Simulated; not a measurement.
# Barriers and T(E) in SiC/AlN/NbN, part 2 of 6

Wanted: barrier heights, local density of states and T(E) for SiC/AlN/NbN. The semiconductor is SiC zinc blende(111), undoped, with its far face capped by hydrogen, and the metal is NbN rock salt(111), with AlN zinc blende(111) between them (whole bilayers). After relaxation the nearest pair at the metal is Nb–Al at 3.14 Å, at a slant. The common net has a side of 3.111 Å, which strains the semiconductor by +0.4 %, the layer between by +0.0 % and the metal by -0.5 %, against typed lattice constants near PBE's. The first steps treat the bulk crystals alone.

PBE DFT, plane waves, PAW files (the session's first sound run).

So far: Starting point; The strained electrode, electrode SiC zinc blende(111).

### 3. The strained electrode, electrode NbN rock salt(111)

System of this step: NbN. Symmetry: R-3m, No. 166, trigonal system. Conventional cell: a = 3.111 Å, b = 3.111 Å, c = 7.680 Å, α = 90.00°, β = 90.00°, γ = 120.00°. Nearest to Nb lie 6 N at 2.21 Å. Nearest to N lie 6 Nb at 2.21 Å. Farther neighbours and most contacts between anions are not listed.

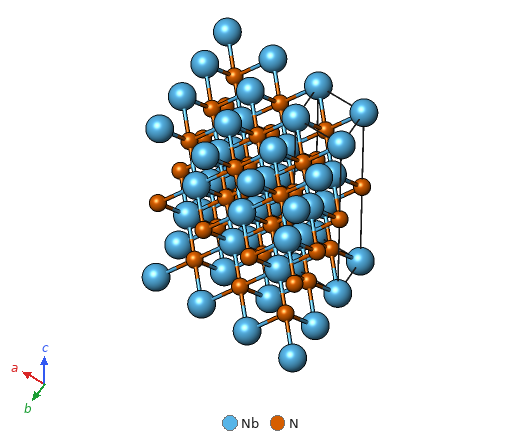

The cell of this step (niobium blue, nitrogen orange). Bonds to atoms that aren't drawn are left out. 3×3×1 cells are drawn. Some periodic images of atoms are drawn too.

The electrode is held to the junction's net and relaxed along the normal; its spacing is used for the ideal lead layers.

Input file input.yaml:

```yaml
crystal:
  lattice:
    - [3.111, 0.0, 0.0]
    - [-1.5555, 2.6942050312, 0.0]
    - [0.0, 0.0, 7.6803759552]
  atoms:
    - { symbol: Nb, position: [0.0, 0.0, 0.0] }
    - { symbol: "N", position: [0.3333333333, 0.6666666667, 0.1666666667] }
    - { symbol: Nb, position: [0.6666666667, 0.3333333333, 0.3333333333] }
    - { symbol: "N", position: [0.0, 0.0, 0.5] }
    - { symbol: Nb, position: [0.3333333333, 0.6666666667, 0.6666666667] }
    - { symbol: "N", position: [0.6666666667, 0.3333333333, 0.8333333333] }
kpoints:
  mp_grid: { grid: [12, 12, 4] }
scf:
  occupations: { method: fermi_dirac, width: 0.1 }
  max_iter: 150
hamiltonian:
  xc: pbe
relax:
  f_tol: 0.01
  max_steps: 40
  cell: { fix: [a, b, angles] }
```

The run is started by

```bash
$ dft run input.yaml --threads 4 --pin off --max-ram 16384MiB --backend cpu --events-out ev --progress --plain --runs-dir out
```

Numbers of over 12 decimals in the logs are rounded to 6 here.

What it wrote:

```text
[...]
Crystal: 6 atoms, lattice volume = 64.374 Å³
Basis set: ecut = 420 eV, 1249 PW (Γ), exchange–correlation on 48×48×108 points (8 copies of the dense FFT grid, shifted against one another)
Bands: 33, of which v1, the nominal top of the filled ones, is band 27 counted from 1 (26 counted from 0)
Symmetry: 36 space group operations
[...]
k-points: 69 of 576
[...]
SCF iter   1: F=—  HF=-14814.674359 eV  |F-HF|=—  |Δ(HF+E_count)|=         —  Δρ=1.95e-3  dr2=9.24e-4  ethr=1.77e-3  ⟨swp⟩=5.3  Hψ=20040  notcnv=0  defer=14
automatic band count: the SCF goes on with 39 bands, as 33 were too few: the levels above may hold too much charge
[...]
SCF iter   2: F=—  HF=-14814.673976 eV  |F-HF|=—  |Δ(HF+E_count)|=   3.82e-4  Δρ=1.23e-3  dr2=4.94e-4  ethr=1.71e-6  ⟨swp⟩=2.0  Hψ=4658  notcnv=0  defer=13
[...]
SCF iter   6: F=-14814.674264 eV  HF=-14814.674264 eV  |F-HF|=6.22e-10  |Δ(HF+E_count)|=   2.73e-8  Δρ=2.27e-6  dr2=1.70e-9  ethr=1.85e-10  ⟨swp⟩=4.0  Hψ=7249  notcnv=0
SCF 1 converged in 6 iterations: F = -14814.674264 eV  dr2 = 1.70e-9
[...]
relax step   1: F+E_penalty+E_count = -14814.67426373 eV  Δ(F+E_penalty+E_count) = +0.000e0 eV  max|allowed force component| = 1.335e-26 eV/Å  Δτ_max = 0.0000 Å  P = +2.313 GPa  Ω = 64.374 Å³  fix = [a, b, alpha, beta, gamma]  reactions: a +2.951, b +2.951 GPa  (6 SCF iters, dr2 threshold 1.00e-7 eV, accepted)
Crystal: 6 atoms, lattice volume = 64.585 Å³
Bands: 39, of which v1, the nominal top of the filled ones, is band 27 counted from 1 (26 counted from 0)
[...]
SCF iter   6: F=-14814.674144 eV  HF=-14814.674144 eV  |F-HF|=2.73e-11  |Δ(HF+E_count)|=  1.58e-10  Δρ=4.21e-7  dr2=8.08e-11  ethr=5.24e-12  ⟨swp⟩=1.0  Hψ=7301  notcnv=0
SCF 2 converged in 6 iterations: F = -14814.674144 eV  dr2 = 8.08e-11
relax step   2: F+E_penalty+E_count = -14814.67414420 eV  Δ(F+E_penalty+E_count) = +1.195e-4 eV  max|allowed force component| = 2.646e-27 eV/Å  Δτ_max = 0.0000 Å  P = +1.277 GPa  Ω = 64.585 Å³  energy of the carried Pulay correction = -5.554e-4 eV  fix = [a, b, alpha, beta, gamma]  reactions: a +2.102, b +2.102 GPa  (6 SCF iters, dr2 threshold 6.00e-7 eV, accepted)
Crystal: 6 atoms, lattice volume = 64.530 Å³
[...]
SCF iter   6: F=-14814.674355 eV  HF=-14814.674355 eV  |F-HF|=9.09e-12  |Δ(HF+E_count)|=  9.09e-12  Δρ=1.15e-7  dr2=5.63e-12  ethr=1.00e-12  ⟨swp⟩=1.0  Hψ=5664  notcnv=0
SCF 3 converged in 6 iterations: F = -14814.674355 eV  dr2 = 5.63e-12
relax step   3: F+E_penalty+E_count = -14814.67435546 eV  Δ(F+E_penalty+E_count) = -2.113e-4 eV  max|allowed force component| = 7.251e-27 eV/Å  Δτ_max = 0.0000 Å  P = +1.548 GPa  Ω = 64.530 Å³  energy of the carried Pulay correction = -4.093e-4 eV  fix = [a, b, alpha, beta, gamma]  reactions: a +2.324, b +2.324 GPa  (6 SCF iters, dr2 threshold 3.45e-7 eV, accepted)
[...]
SCF iter   8: F=-14814.674735 eV  HF=-14814.674735 eV  |F-HF|=7.28e-12  |Δ(HF+E_count)|=  3.64e-12  Δρ=4.18e-10  dr2=3.07e-17  ethr=1.00e-12  ⟨swp⟩=1.3  Hψ=5680  notcnv=0
SCF 4 converged in 8 iterations: F = -14814.674735 eV  dr2 = 3.07e-17
relax step   4: F+E_penalty+E_count = -14814.67473476 eV  Δ(F+E_penalty+E_count) = -3.793e-4 eV  max|allowed force component| = 7.783e-28 eV/Å  Δτ_max = 0.0000 Å  P = +1.558 GPa  Ω = 64.530 Å³  fix = [a, b, alpha, beta, gamma]  reactions: a +2.330, b +2.330 GPa  stress off target by 1.50e-2 GPa on what of the cell is left free  SCF on the basis re-selected at this cell (its energy is not comparable with the rows above)  (8 SCF iters)
[...]
SCF converged after 8 iterations
Free energy (F): -14814.674735 eV
[...]
Internal energy: -14814.577117 eV  (E = F + TS)
E sigma→0 (E₀):  -14814.625926 eV
Entropy (-TS):   -0.097618 eV (-16.270 meV/atom)
Fermi energy:    20.254493 eV
[...]
--- Stress (GPa, compression-positive) ---
        2.329578       0.000000      -0.000000
       -0.000000       2.329578      -0.000000
       -0.000000      -0.000000       0.015034
  P = ⅓ Tr σ = 1.5581 GPa (15.581 kbar)
--- Relaxed structure (3 steps of the walk, 3 accepted, 1 SCFs on fresh bases) ---
[...]
cell:  # Å, volume = 64.5298 Å³
    - [3.111000, 0, 0]
    - [-1.555500, 2.694205, 0]
    - [0, 0, 7.698922]
  atoms:
    - { symbol: Nb, position: [0, 0, 0] }
    - { symbol: N, position: [0.333333, 0.666667, 0.166667] }
    - { symbol: Nb, position: [0.666667, 0.333333, 0.333333] }
    - { symbol: N, position: [0, 0, 0.500000] }
    - { symbol: Nb, position: [0.333333, 0.666667, 0.666667] }
    - { symbol: N, position: [0.666667, 0.333333, 0.833333] }
```

The job ended after 6.1 s (4 threads of Arm Neoverse V2, shared host; peak memory 0.46 GiB).

Relaxation path:

```csv
step,energy less that of the first step (eV),largest force component (eV/Å),pressure (GPa),volume (Å³)
1,0.0000,0.0000,2.31,64.37
2,0.0001,0.0000,1.28,64.59
3,-0.0001,0.0000,1.55,64.53
4*,-0.0005,0.0000,1.56,64.53
```

Relaxation steps marked * repeat the geometry before them on a plane-wave basis chosen anew for their cell, so energy and pressure can jump there.

Forces are held to the 36 operations that the run works with; a distortion that breaks them can't arise in this run.

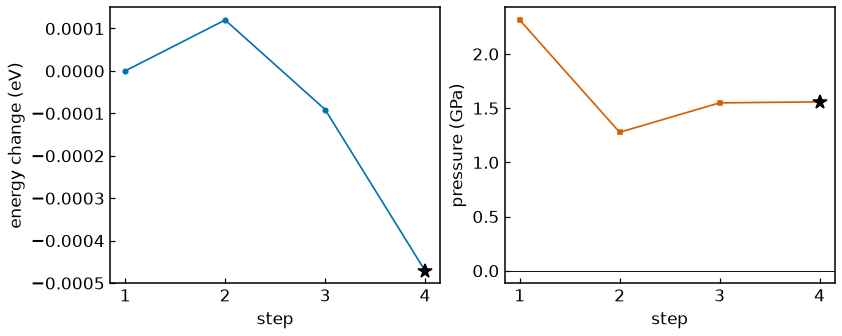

Energy and pressure along the relaxation. Stars mark steps on a basis chosen anew.

```csv
"conventional cell, symmetrised",before,after,change
a (Å),3.111,3.111,+0.0 %
b (Å),3.111,3.111,+0.0 %
c (Å),7.680,7.699,+0.2 %
volume (Å³/atom),10.73,10.75,+0.2 %
```

The relaxed structure:

```xyz
6
Lattice="3.1110 0.0000 0.0000 -1.5555 2.6942 0.0000 0.0000 0.0000 7.6989" Properties=species:S:1:pos:R:3 pbc="T T T"
Nb    0.0000    0.0000    0.0000
N     0.0000    1.7961    1.2832
Nb    1.5555    0.8981    2.5663
N     0.0000    0.0000    3.8495
Nb    0.0000    1.7961    5.1326
N     1.5555    0.8981    6.4158
```

This step gave:

```yaml
free_energy: -14814.6747 eV
fermi_energy: 20.25 eV
pressure: 1.558 GPa
```

(Part 2 of 6 ends here.)

[Logs are printed without paths, hosts, clocks, repeated set-up lines and the standing remarks that a program may print on its own settings, such as how far it seeks lower states.]

[Hosts, paths, dates, database ids (printed as entryN), source tags and the programs' standing remarks are cut or masked in the printed files.]
